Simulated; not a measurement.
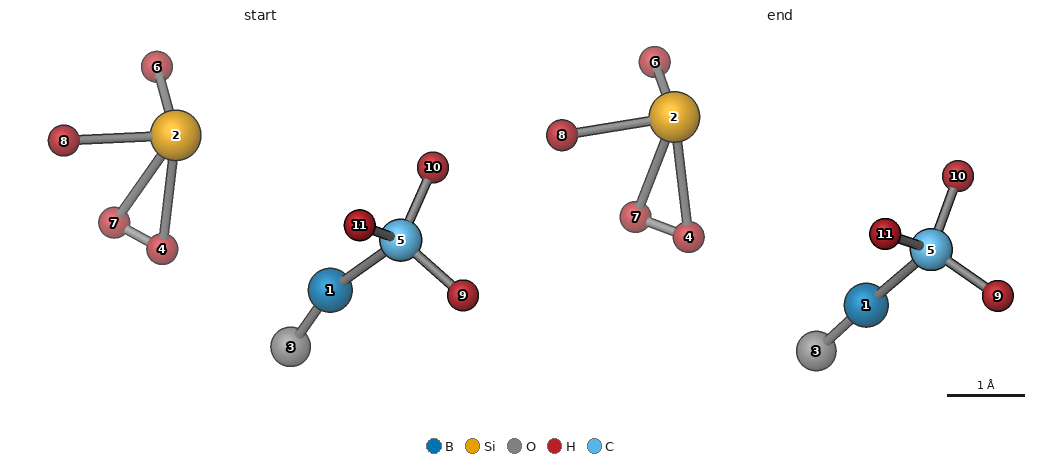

The structure of CH$_{7}$BOSi (started from a transition state, displaced along its imaginary mode) before (left) and after (right) a relaxation, at one scale.

Style: ball-and-stick. Shown at a tilt.

These are results of RKS PBE0-D4/def2-TZVP, not measurements. (force threshold 0.005 eV/Å; at most 200 steps)

Question: Describe what moved and what it gained.

Answer: Si2 moves most after the best rigid fit: 0.37 Å. By element the largest moves are Si 0.37 Å, H 0.34 Å, B 0.29 Å, C 0.19 Å, O 0.10 Å. Some distances before and after: B1–Si2 2.861 → 3.518 Å, Si2–H7 1.874 → 1.795 Å, H4–H7 0.767 → 0.820 Å, Si2–H4 1.780 → 1.751 Å. Bond angles that change, for instance: O3–B1–C5 165.6° → 178.5°, Si2–H4–H7 84.9° → 79.6°, B1–C5–H9 105.9° → 110.9°. After 12 geometry steps the energy has fallen by 0.132 eV. Largest force component: 0.77 eV/Å at the start, 0.0026 eV/Å at the end.

The PBE0-D4/def2-TZVP run behind this (11 atoms in its input) took 28 s of wall time on 4 threads (processor not recorded). The program was a development build.
